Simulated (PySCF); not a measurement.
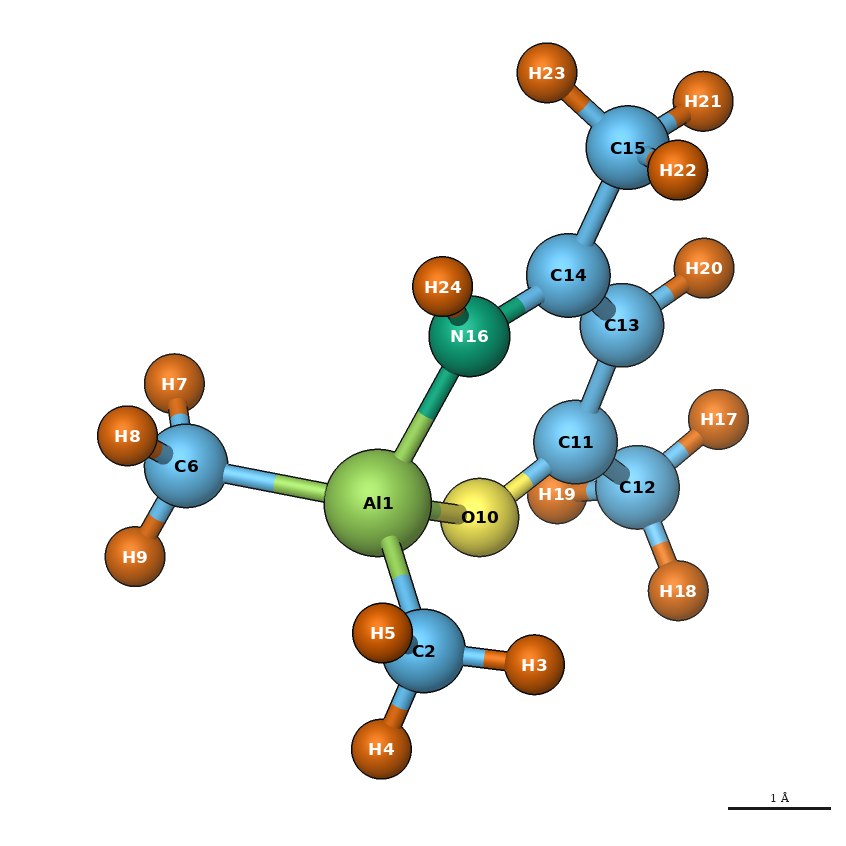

The atoms are numbered. The geometry was computed by an optimisation with PBE0-D3(BJ)/def2-SVP. No frequency run is at hand to confirm it as a minimum.

List the bonds and their lengths. Leave out bonds to hydrogen.

| bond | length (Å) |
| --- | --- |
| Al1–C2 | 1.967 |
| Al1–C6 | 1.966 |
| Al1–O10 | 1.848 |
| Al1–N16 | 1.945 |
| O10–C11 | 1.280 |
| C11–C12 | 1.497 |
| C11–C13 | 1.393 |
| C13–C14 | 1.415 |
| C14–C15 | 1.503 |
| C14–N16 | 1.316 |

The PBE0-D3(BJ)/def2-SVP geometry optimisation behind this took 4.4 min of wall time on 2 threads of Intel Xeon Platinum 8375C. Shared host.
